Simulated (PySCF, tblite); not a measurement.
# C4H5BF2O: geometry, infrared bands and NMR shifts

What infrared bands and NMR shifts should C4H5BF2O (`C/C(=C\C=O)B(F)F`) show?

The runs use tblite 0.8.0 and PySCF 2.14.0, with density-fitted response routines of our own; the level of theory stands in each step. All values are computed, except where a source is named. Atoms are numbered from 0 throughout.

## 1. Starting geometry

13 atoms, charge 0, multiplicity 1; geometry from: force field or distance geometry start.

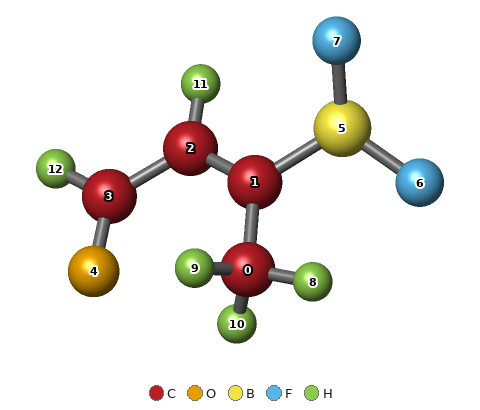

The starting geometry (carbon red, oxygen amber, boron yellow, fluorine blue, hydrogen green), atoms numbered; sticks join atoms by distance.

## 2. Relaxing the molecule with GFN2-xTB

The job: settings as JSON, then the geometry in Å.

```
{"job": {"kind": "relax", "xc": "GFN2-xTB", "basis": "xTB"}, "charge": 0, "multiplicity": 1}
C     -0.403800     1.198600    -0.417100
C     -0.321700    -0.245600    -0.125200
C      0.751700    -0.804000     0.411300
C      1.919800    -0.013500     0.729700
O      1.990300     1.237000     0.546100
B     -1.576300    -1.140000    -0.459100
F     -2.342000    -0.667800    -1.588800
F     -2.168300    -1.923000     0.594400
H     -1.399900     1.367500    -0.904800
H     -0.356500     1.775600     0.532100
H      0.368200     1.546100    -1.119000
H      0.732000    -1.869900     0.599700
H      2.802200    -0.460500     1.183000
```

Started as:

```
OMP_NUM_THREADS=1 python probes_run.py task.json out
```

The driver reads the jobs from task.json and runs them one after another.

What it wrote:

```text
step      E/eV     max force
  0    -704.33551    3.777
  1    -704.82398    3.770
  2    -705.10925    1.783
  3    -705.19887    1.119
  4    -705.27521    0.553
  5    -705.29107    0.392
  6    -705.30921    0.315
  7    -705.32100    0.389
  8    -705.33539    0.361
  9    -705.34504    0.251
 10    -705.35108    0.170
 11    -705.35494    0.158
 12    -705.35790    0.150
 13    -705.36062    0.125
 14    -705.36331    0.147
 15    -705.36623    0.134
 16    -705.36938    0.169
 17    -705.37240    0.154
 18    -705.37535    0.148
 19    -705.37863    0.164
 20    -705.38250    0.146
 21    -705.38690    0.176
 22    -705.39118    0.176
 23    -705.39505    0.191
 24    -705.39854    0.154
 25    -705.40123    0.138
 26    -705.40289    0.112
 27    -705.40399    0.090
 28    -705.40505    0.108
 29    -705.40636    0.102
 30    -705.40793    0.170
 31    -705.40964    0.158
 32    -705.41128    0.116
 33    -705.41277    0.105
 34    -705.41480    0.121
 35    -705.41673    0.113
 36    -705.41819    0.099
 37    -705.41934    0.172
 38    -705.42053    0.092
 39    -705.42214    0.116
 40    -705.42381    0.145
 41    -705.42563    0.141
 42    -705.42820    0.117
 43    -705.43098    0.123
 44    -705.43267    0.152
 45    -705.43341    0.190
 46    -705.43474    0.095
 47    -705.43581    0.079
 48    -705.43708    0.136
 49    -705.43799    0.072
 50    -705.43844    0.068
 51    -705.43875    0.041
 52    -705.43906    0.032
 53    -705.43939    0.035
 54    -705.43961    0.035
 55    -705.43976    0.032
 56    -705.43993    0.037
 57    -705.44021    0.038
 58    -705.44054    0.044
 59    -705.44087    0.045
 60    -705.44116    0.048
 61    -705.44144    0.053
 62    -705.44167    0.032
 63    -705.44188    0.057
 64    -705.44203    0.033
 65    -705.44216    0.020
 66    -705.44221    0.018
 67    -705.44228    0.017
 68    -705.44231    0.017
 69    -705.44236    0.019
 70    -705.44241    0.022
 71    -705.44247    0.027
 72    -705.44252    0.021
 73    -705.44256    0.018
 74    -705.44259    0.011
 75    -705.44261    0.009
```

Relaxation path: (not every step is listed)

| step | energy from step 0 (eV) | largest force (eV/Å) |
| --- | --- | --- |
| 0 | 0.0000 | 3.7767 |
| 1 | -0.4885 | 3.7697 |
| 2 | -0.7737 | 1.7827 |
| 3 | -0.8634 | 1.1186 |
| 4 | -0.9397 | 0.5526 |
| 5 | -0.9556 | 0.3922 |
| 6 | -0.9737 | 0.3147 |
| 7 | -0.9855 | 0.3886 |
| 8 | -0.9999 | 0.3611 |
| 14 | -1.0278 | 0.1470 |
| 20 | -1.0470 | 0.1457 |
| 26 | -1.0674 | 0.1120 |
| 32 | -1.0758 | 0.1160 |
| 38 | -1.0850 | 0.0919 |
| 44 | -1.0972 | 0.1516 |
| 50 | -1.1029 | 0.0680 |
| 56 | -1.1044 | 0.0367 |
| 62 | -1.1062 | 0.0318 |
| 68 | -1.1068 | 0.0172 |
| 70 | -1.1069 | 0.0216 |
| 71 | -1.1070 | 0.0266 |
| 72 | -1.1070 | 0.0215 |
| 73 | -1.1070 | 0.0182 |
| 74 | -1.1071 | 0.0108 |
| 75 | -1.1071 | 0.0086 |

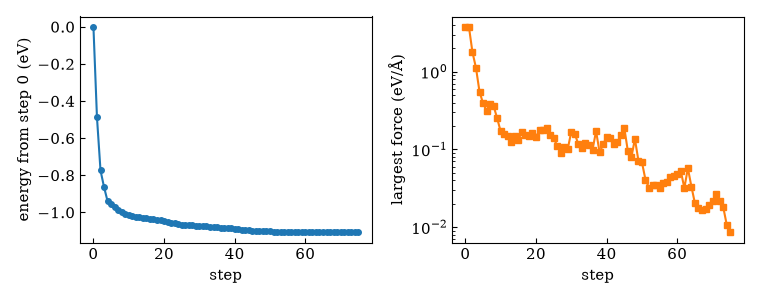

Energy and force, step by step.

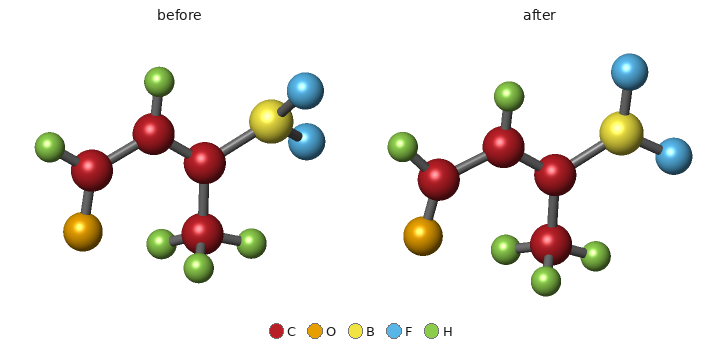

Before and after, at one scale.

Close pairs (by a distance rule), those that changed most:

| bond | before (Å) | after (Å) | change (Å) |
| --- | --- | --- | --- |
| B5–F6 | 1.444 | 1.316 | -0.128 |
| B5–F7 | 1.440 | 1.318 | -0.122 |
| C3–O4 | 1.266 | 1.207 | -0.059 |
| C0–H8 | 1.122 | 1.086 | -0.036 |
| C1–C2 | 1.324 | 1.354 | +0.030 |
| C0–H9 | 1.112 | 1.090 | -0.022 |
| C3–H12 | 1.088 | 1.107 | +0.019 |
| C0–C1 | 1.476 | 1.494 | +0.018 |

The final coordinates are the input of the step that follows.

## 3. Infrared spectrum with GFN2-xTB

The job: settings as JSON, then the geometry in Å.

```
{"job": {"kind": "ir", "xc": "GFN2-xTB", "basis": "xTB"}, "charge": 0, "multiplicity": 1}
C     -0.433175     1.263602    -0.526160
C     -0.389188    -0.171508    -0.114531
C      0.694804    -0.714623     0.487431
C      1.930357     0.004553     0.792008
O      2.141648     1.175482     0.591598
B     -1.637578    -1.076357    -0.386784
F     -2.725234    -0.635877    -0.983010
F     -1.686911    -2.346349    -0.037899
H     -1.348274     1.487126    -1.066889
H     -0.368304     1.902331     0.354177
H      0.431733     1.509924    -1.140318
H      0.676978    -1.758679     0.766614
H      2.708754    -0.639140     1.246034
```

What it wrote:

```text
mode    cm-1     km/mol
  1      47.3      1.00
  2      59.1      3.43
  3     100.5      7.77
  4     132.7      4.11
  5     189.3      3.22
  6     230.1      2.00
  7     290.1      3.36
  8     370.4     24.40
  9     408.0      0.74
 10     452.5     33.42
 11     576.7     84.49
 12     645.3      3.59
 13     803.7      2.50
 14     811.7     10.55
 15     941.5      8.24
 16     981.5     32.96
 17    1007.6      1.51
 18    1073.1     19.24
 19    1105.0     45.18
 20    1267.8    453.60
 21    1283.9    418.71
 22    1327.0     84.44
 23    1388.5     21.42
 24    1394.4     16.20
 25    1445.4      6.85
 26    1455.1      7.33
 27    1586.9     30.61
 28    1729.4    198.54
 29    2770.1    139.69
 30    3004.3      1.53
 31    3027.7      1.42
 32    3057.2     10.95
 33    3079.2     12.69
```

The strongest bands and the atoms that carry them (share of the mass-weighted mode):

| cm⁻¹ | km/mol | atoms |
| --- | --- | --- |
| 452 | 33.4 | F7 22 %, F6 22 %, C1 13 % |
| 577 | 84.5 | B5 48 %, C1 31 % |
| 1105 | 45.2 | C1 25 %, C0 15 %, H11 13 %, H10 11 % |
| 1268 | 453.6 | B5 51 %, H11 21 %, F7 12 % |
| 1284 | 418.7 | B5 72 %, F6 17 % |
| 1327 | 84.4 | H11 38 %, C1 30 % |
| 1729 | 198.5 | C3 57 %, O4 37 % |
| 2770 | 139.7 | H12 94 % |

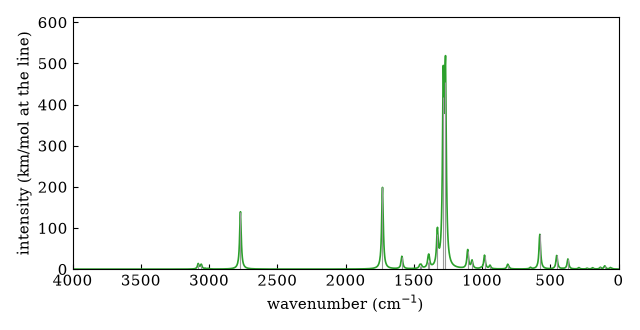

The infrared spectrum from these modes, unscaled. Lines are broadened to a width of 14 cm⁻¹ (Lorentzian).

## 4. Shielding tensors: PBE0/pcSseg-1

Settings changed since step 3:

```diff
@@ -1,2 +1,2 @@
-{"job": {"kind": "ir", "xc": "GFN2-xTB", "basis": "xTB"}, "charge": 0, "multiplicity": 1}
+{"job": {"kind": "nmr", "xc": "PBE0", "basis": "pcSseg-1"}, "charge": 0, "multiplicity": 1}
 C     -0.433175     1.263602    -0.526160
```

With the program's defaults for keys left out, this is: GIAO PBE0/pcSseg-1 NMR shielding, non-relativistic, gas phase.

What it wrote:

```text
coarse grid: 11792 points
cycle   1  E = -454.5325423777  dE =  1.135e+00  |g| = 9.437e-01  |ddm| = 3.271e+00
cycle   2  E = -454.0738825886  dE =  4.587e-01  |g| = 1.806e+00  |ddm| = 2.441e+00
cycle   3  E = -454.6854712922  dE = -6.116e-01  |g| = 2.506e-01  |ddm| = 1.965e+00
cycle   4  E = -454.6970585047  dE = -1.159e-02  |g| = 7.549e-02  |ddm| = 2.215e-01
cycle   5  E = -454.6978945946  dE = -8.361e-04  |g| = 1.772e-02  |ddm| = 5.013e-02
cycle   6  E = -454.6979564636  dE = -6.187e-05  |g| = 6.757e-03  |ddm| = 1.806e-02
cycle   7  E = -454.6979655237  dE = -9.060e-06  |g| = 2.351e-03  |ddm| = 6.354e-03
final grid: 117320 points
cycle   8  E = -454.7641201528  dE = -4.354e-05  |g| = 1.264e-02  |ddm| = 2.825e-02
cycle   9  E = -454.7640323295  dE =  8.782e-05  |g| = 2.437e-02  |ddm| = 2.698e-02
cycle  10  E = -454.7641524634  dE = -1.201e-04  |g| = 2.215e-03  |ddm| = 1.928e-02
cycle  11  E = -454.7641534192  dE = -9.558e-07  |g| = 3.832e-04  |ddm| = 1.894e-03
cycle  12  E = -454.7641534426  dE = -2.337e-08  |g| = 2.402e-04  |ddm| = 4.678e-04
cycle  13  E = -454.7641534568  dE = -1.422e-08  |g| = 3.611e-05  |ddm| = 2.051e-04
cycle  14  E = -454.7641534571  dE = -2.676e-10  |g| = 1.220e-05  |ddm| = 3.515e-05
converged SCF energy = -454.7641534571

GIAO shielding tensors (ppm)
atom      isotropic    diamagn.    paramagn.     s11        s22        s33       span
  0 C      164.407     247.472     -83.064    142.425    172.894    177.903     35.477
  1 C       29.467     259.508    -230.040    -73.999    -10.086    172.486    246.485
  2 C       40.677     260.526    -219.849    -74.820     54.129    142.721    217.540
  3 C       -9.614     244.849    -254.463    -94.688    -30.525     96.370    191.058
  4 O     -422.015     403.413    -825.427  -1210.028   -436.830    380.814   1590.842
  5 B       76.618     195.321    -118.703     66.331     79.418     84.105     17.774
  6 F      251.693     467.476    -215.783     76.179    289.309    389.591    313.412
  7 F      263.954     468.947    -204.993     94.492    309.825    387.545    293.053
  8 H       29.391      29.908      -0.517     24.319     30.243     33.611      9.292
  9 H       29.257      29.777      -0.520     25.578     27.355     34.839      9.261
 10 H       28.906      30.023      -1.118     24.975     27.708     34.034      9.059
 11 H       24.551      33.660      -9.110     20.592     23.814     29.246      8.655
 12 H       21.299      26.527      -5.228     19.056     21.137     23.704      4.648
```

It took 62 s on 1 thread of Intel Xeon at 2.50GHz, shared host; peak memory 0.8 GiB.

Shifts follow as δ = σ(reference) − σ, with reference shieldings (ppm) from runs at the same level and on the same kind of geometry: 1H TMS 31.72, 13C TMS 186.9, 19F CFCl3 170.9, 17O H2O 336.1, 11B BF3·OEt2 100.1. The references are single molecules in the gas phase, so shifts against H2O, NH3 or PH3 are not on the usual liquid scales. Atoms listed in one row are averaged.

| atoms | environment | σ (ppm) | δ (ppm) | δ scaled to CDCl3 |
| --- | --- | --- | --- | --- |
| C3 | aldehyde carbonyl carbon | -9.6 | 196.5 | 189.9 |
| C1 | β carbon of a C=C–C=O unit | 29.5 | 157.5 | 151.8 |
| C2 | α carbon of a C=C–C=O unit | 40.7 | 146.2 | 140.8 |
| C0 | allylic methyl carbon | 164.4 | 22.5 | 20.1 |
| H12 | hydrogen on an aldehyde carbonyl carbon | 21.30 | 10.42 | 9.93 |
| H11 | hydrogen on an α carbon of a C=C–C=O unit | 24.55 | 7.17 | 6.86 |
| H8, H9, H10 | hydrogen on an allylic methyl carbon | 29.18 | 2.53 | 2.49 |
| O4 | aldehyde oxygen | -422.0 | 758.1 | – |
| B5 | boron bonded to C, 2 F | 76.6 | 23.5 | – |
| F6, F7 | fluorine bonded to B | 257.8 | -86.9 | – |

The scaled column applies a straight-line fit of computed shieldings to shifts measured in CDCl3, and one for carbons that bear F (root-mean-square error 0.16 ppm for H, 1.9 ppm for C).

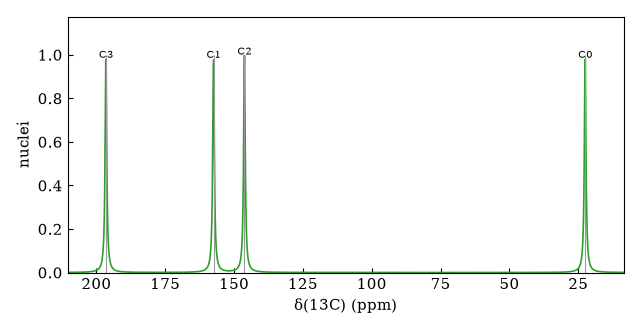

13C lines at the computed shifts, without couplings. Lines are broadened to a width of 0.70 ppm (Lorentzian).

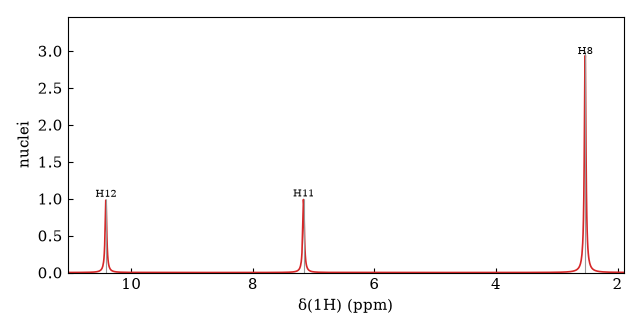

1H lines at the computed shifts, without couplings. Lines are broadened to a width of 0.03 ppm (Lorentzian).

Charges from the same density, by scheme (e):

| atoms | Mulliken | IAO | Hirshfeld | ESP fit |
| --- | --- | --- | --- | --- |
| C0 | -0.16 | -0.43 | -0.12 | -0.63 |
| C1 | -0.46 | -0.10 | -0.04 | 0.16 |
| C2 | -0.15 | -0.18 | -0.05 | -0.47 |
| C3 | 0.29 | 0.24 | 0.12 | 0.60 |
| O4 | -0.35 | -0.39 | -0.20 | -0.48 |
| B5 | 0.79 | 0.71 | 0.31 | 0.64 |
| F6, F7 | -0.28 | -0.31 | -0.13 | -0.28 |

Hirshfeld charges:

C0 -0.12; C1 -0.04; C2 -0.05; C3 0.12; O4 -0.20; B5 0.31; F6 -0.13; F7 -0.13; H8 0.04; H9 0.05; H10 0.05; H11 0.05; H12 0.04

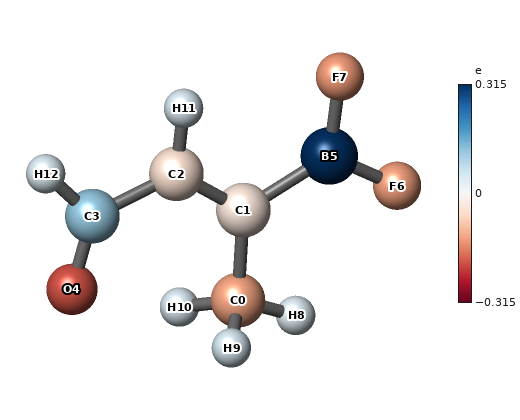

Hirshfeld charges, as colours on the atoms.

Mayer bond orders: C0–C1 1.11, C1–C2 1.75, C2–C3 1.04, C3–O4 1.97, C1–B5 0.93, B5–F6 1.12, B5–F7 1.12.

## 5. Summary of results

| quantity | value |
| --- | --- |
| strongest single infrared mode (GFN2-xTB) | 1268 cm⁻¹, 454 km/mol |
| zero-point energy (GFN2-xTB) | 54.4 kcal/mol |
| 13C shifts against TMS (PBE0/pcSseg-1) | 196.5, 157.5, 146.2, 22.5 ppm |
| 1H shifts against TMS (PBE0/pcSseg-1) | 10.42, 7.17, 2.53 ppm |
| 17O shifts against H2O (PBE0/pcSseg-1) | 758.1 ppm |
| 11B shifts against BF3·OEt2 (PBE0/pcSseg-1) | 23.5 ppm |
| 19F shifts against CFCl3 (PBE0/pcSseg-1) | -86.9 ppm |

What this shows: Over 75 steps the energy fell by 1.107 eV; of the bonded pairs, B5–F6 changed most, 1.444 to 1.316 Å. All 33 modes are real, so the xTB geometry is a minimum. The strongest single mode, at 1268 cm⁻¹, moves mainly B5. GFN2-xTB is a fitted tight-binding method: band positions and strengths are rough. Its intensities can rank the bands wrongly. C3 (aldehyde carbonyl carbon) lies farthest downfield among carbon, at 196.5 ppm; the double bond to the heteroatom, with no lone-pair donor beside it, deshields it most. The most deshielded hydrogen is H12 (hydrogen on an aldehyde carbonyl carbon), at 10.42 ppm: the C=O anisotropy and electron withdrawal place aldehyde protons far downfield. At PBE0/pcSseg-1: The widest tensor belongs to O4: span 1591 ppm, with a paramagnetic part of -825 ppm.
